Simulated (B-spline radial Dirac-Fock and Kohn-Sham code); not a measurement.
Fm²²⁺, configuration [Xe] 4f14 5d10. Method: Dirac–Fock ΔSCF (average of configuration, Fermi nucleus, Breit and QED terms, no correlation) (computed with a B-spline radial atomic code).

What should this plot look like? Bars give the relaxation, Breit and QED contributions (eV) to the binding energies of the deepest subshells, counted from the Koopmans value, on an axis that is logarithmic beyond ±1 eV.

For 1s (bound by 142.46 keV) relaxation contributes −103 eV, the Breit interaction −645 eV and QED −346 eV, so Breit is the largest correction there. For 3d5/2 the three are −28.7 eV, −8.3 eV and 0.27 eV. Relaxation is largest in size for 1s.

The result:

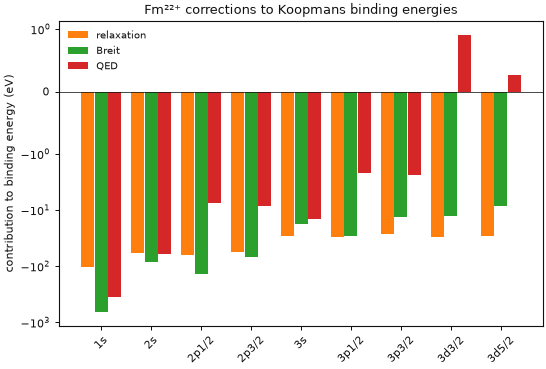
